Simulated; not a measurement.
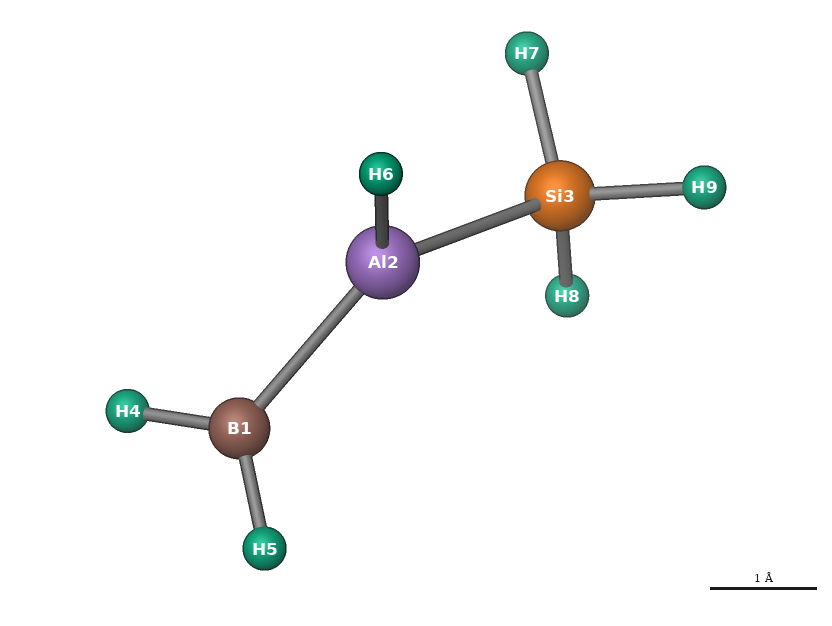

Orthographic view with a scale bar. The computed structure is the end point of a PBE0-D4/def2-TZVP optimisation. No frequency run is at hand to confirm it as a minimum.

Give an XYZ file in the frame of the picture: x to the right, y up, z towards the viewer, origin at the mean of the atomic positions.

```xyz
9
AlBH6Si
B   -1.68  -1.37   0.52
Al  -0.32   0.21   0.87
Si   1.35   0.84  -0.82
H   -2.74  -1.20  -0.02
H   -1.45  -2.51   0.81
H   -0.34   1.04   2.23
H    1.04   2.19  -1.38
H    1.42  -0.11  -1.97
H    2.72   0.92  -0.23
```

Time and hardware: the PBE0-D4/def2-TZVP relaxation behind this (9 atoms in its input) took 54 s on 2 threads of Arm Neoverse V1. The host was shared with other jobs. The program was a development build.
